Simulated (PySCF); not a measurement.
## Electronic structure of C6H9PS (SMILES CCc1scpc1C) in real space

The calculation's input:

```
{"job": {"kind": "nmr", "xc": "PBE0", "basis": "pcSseg-1"}, "charge": 0, "multiplicity": 1}
C     -1.968100    -0.456658     0.911151
C     -1.370124     0.377028    -0.224499
C      0.083012     0.640480     0.013438
S      0.493656     1.999047     1.004666
C      2.183331     1.730073     0.948000
P      2.759807     0.402163     0.055255
C      1.125512    -0.110850    -0.432250
C      0.941766    -1.317643    -1.305386
H     -1.447511    -1.407093     1.005236
H     -3.020086    -0.653901     0.719893
H     -1.880198     0.077343     1.854767
H     -1.904029     1.327767    -0.287659
H     -1.496241    -0.148955    -1.172620
H      2.800471     2.425833     1.488172
H      0.319867    -2.064815    -0.814042
H      0.463794    -1.043187    -2.246053
H      1.908076    -1.764602    -1.527978
```

Run with:

```sh
OMP_NUM_THREADS=1 python probes_run.py task.json out
```

Geometry: GFN2-xTB.

These are results of PySCF 2.14.0, PBE0/pcSseg-1, SCF density, gas phase, non-relativistic, not measurements.

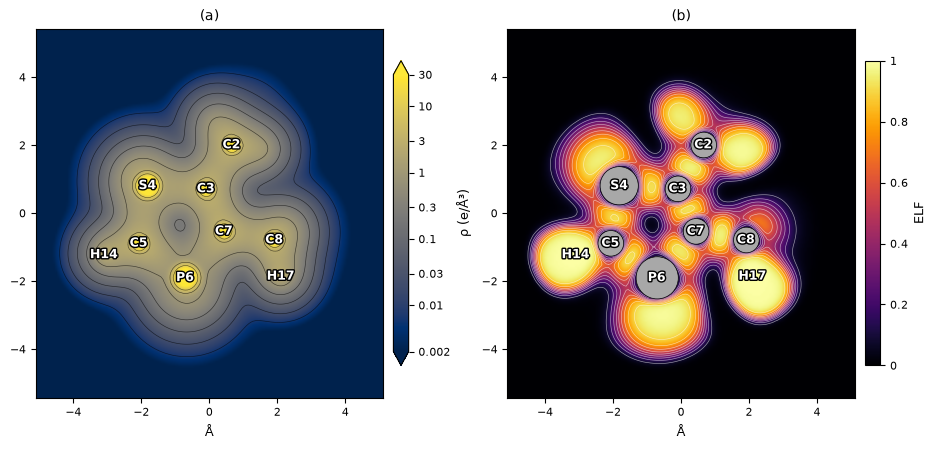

Figure 1. (a) total electron density; (b) ELF on the plane of atoms C3, C7 and P6. Grey discs cover the atomic cores in the ELF map.

Interpret the plot.

Atoms in the plane: C, S, P and H. C–C (1.36 Å): the density is about 2.2 e/Å³ at the midpoint; the ELF peaks at about 0.90 between the atoms; a covalent bond. C–P (1.70 Å): ρ at the midpoint is about 1.3 e/Å³; the ELF peaks at about 0.90 between the atoms; a covalent bond. C–S (1.71 Å): ρ at the midpoint is about 1.4 e/Å³; the ELF peaks at about 0.90 between the atoms, as expected for a covalent bond. C–H (1.08 Å): ρ is about 2 e/Å³ halfway; the ELF climbs to about 1 towards the hydrogen, as it does in any bond to H: a covalent bond by its length. C–C (1.50 Å): ρ at the midpoint is about 1.7 e/Å³; the ELF peaks at about 0.95 between the atoms: localised, covalent bonding. The ELF also peaks beside P6 and S4, away from the bonds: lone-pair regions.

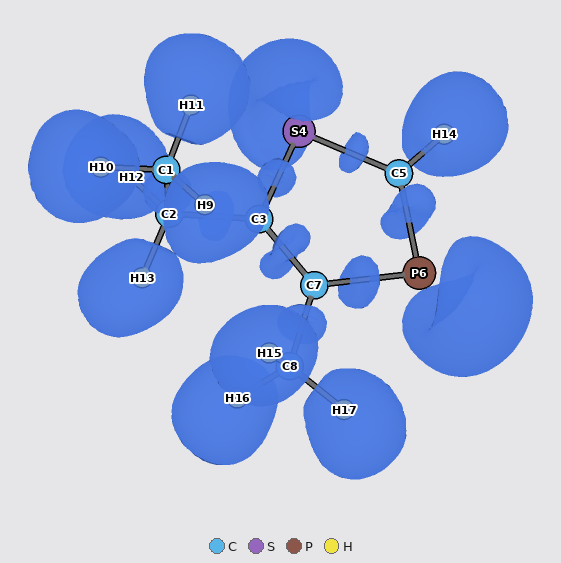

Figure 2. Isosurface of the electron localisation function at 0.85 (blue), seen at a tilt. Only the valence region is drawn (cores and ρ < 0.01 e/Å³ removed).

Identify the bonds, lone pairs and shells in this picture.

The ELF exceeds this value in four regions between bonded C–C atoms (shared pairs), two regions between bonded C–P atoms (shared pairs), two regions between bonded C–S atoms (shared pairs), nine regions around hydrogen nuclei, one lobe on P, pointing away from the bonds (lone pairs) and one lobe on S, pointing away from the bonds (lone pairs, which may merge into one lobe).

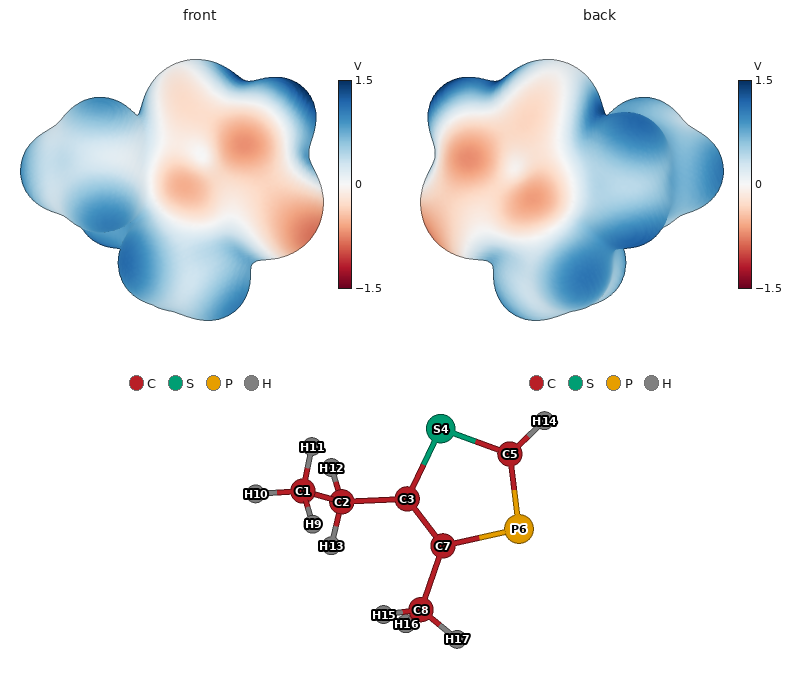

Figure 3. The electrostatic potential painted on the density surface at 0.004 e/bohr³, seen from the front and from behind; the colour scale runs from red (negative) to blue (positive). The bare structure is drawn below in the same view.

Which sites attract a positive test charge, and which a negative one?

A positive charge is drawn to the negative regions and a negative charge to the positive ones. The most negative region (about −0.8 V, or −18 kcal/mol for a unit charge) lies over P6, the most positive (about +1.5 V, or +35 kcal/mol for a unit charge) over S4 and H14.

The PBE0/pcSseg-1 NMR shielding run behind this (17 atoms in its input) took 1.9 min of wall time on one thread (processor not recorded).
